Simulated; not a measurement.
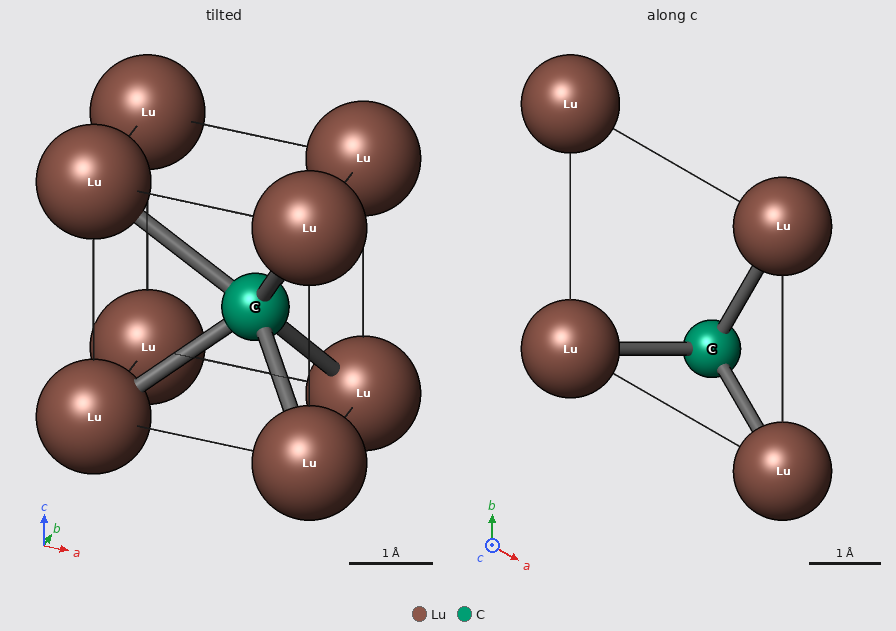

We look at a ball-and-stick model of the crystal slightly off an axis and along the c axis. The outline marks the conventional unit cell.

LuC, tungsten carbide (WC) type, space group P-6m2 (No. 187), a = 3.473 Å, b = 3.473 Å, c = 2.950 Å, α = 90.00°, β = 90.00°, γ = 120.00°. Its origin is a structure type filled with these elements by a generator (whether the compound takes this form wasn't checked). Earlier steps of the study, as a rule a relaxation of our own, may have changed the cell and positions, so they can lie some per cent off the listed ones. The program was used for an electronic-structure calculation on it.

This one geometry was computed with an electronic-structure code (DFT, plane waves, PAW) at four levels of theory: PBEsol, LDA, r2SCAN and PBE with spin-orbit coupling.

> Which level gives the highest pressure at this volume, and what does that say about its equilibrium volume?

Highest: PBE with spin-orbit coupling (-0.5 GPa), which points to the largest equilibrium volume. Lowest, with the smallest volume: LDA (-8.7 GPa). Levels within 0.5 GPa of each other can't be told apart.

> How does the band gap change with the level of theory?

All levels give a metal.

> Collect the results in a table.

| level | cutoff (eV) | k-mesh of the run's cell | gap (eV) | pressure (GPa) |
| --- | --- | --- | --- | --- |
| PBEsol | 420 | 12×12×10 | metal | -4.8 |
| LDA | 420 | 12×12×10 | metal | -8.7 |
| r2SCAN | 500 | 12×12×10 | metal | -1.8 |
| PBE with spin-orbit coupling | 420 | 12×12×10 | metal | -0.5 |

Gaps are taken on the k-mesh, the band path or extra points of each run.

Wall-clock times with 2 atoms in the input: LDA single point, 3.9 s; PBEsol single point, 3.9 s; r2SCAN single point, 9.4 s; PBE single point with spin-orbit coupling, 22 s. They ran on 2 threads of Arm Neoverse V2. Launch command: `dft run input.yaml --threads 2 --pin off --max-ram 2662MiB --backend cpu --events-out ev --progress --plain --runs-dir out`. Each time covers all that its run computed. The hosts were shared with other jobs. The program was a development build.
